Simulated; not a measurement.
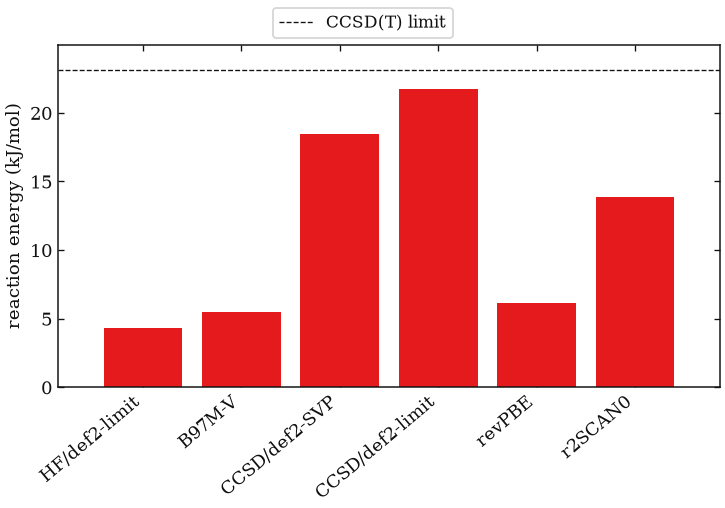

Electronic reaction energy of CH₇NSn (N[CH2][SnH3]) + HF (F) → CH₅FSn (F[CH2][SnH3]) + NH₃ (N) (SMILES in brackets) at several levels (functionals in def2-TZVPP unless a basis is named), isolated molecules at PBE0-D4 triple-zeta geometries, minima by their frequencies, no zero-point or thermal terms. The line is frozen-core CCSD(T) at the basis limit (MP2 extrapolated from triple and quadruple zeta, plus CCSD(T) less MP2 in a smaller set). No dispersion term is added to revPBE and r2SCAN0. The distance of CCSD/def2-SVP to the limit includes basis error. Core potentials past Kr.

### What range do the values span, the line included?

From 4.3 kJ/mol (HF/def2-limit) to 23.1 kJ/mol (CCSD(T) limit).

### Give the values.

```tsv
level	kJ/mol	less CCSD(T) limit
HF/def2-limit	4.3	−18.8
B97M-V	5.5	−17.6
CCSD/def2-SVP	18.5	−4.6
CCSD/def2-limit	21.8	−1.3
revPBE	6.1	−17.0
r2SCAN0	13.9	−9.2
CCSD(T) limit	23.1	0.0
```

Note: outer-core shells are correlated without core-valence functions, which makes the correlated values less sure; spin-orbit coupling is left out, and with Sn it can shift these values.
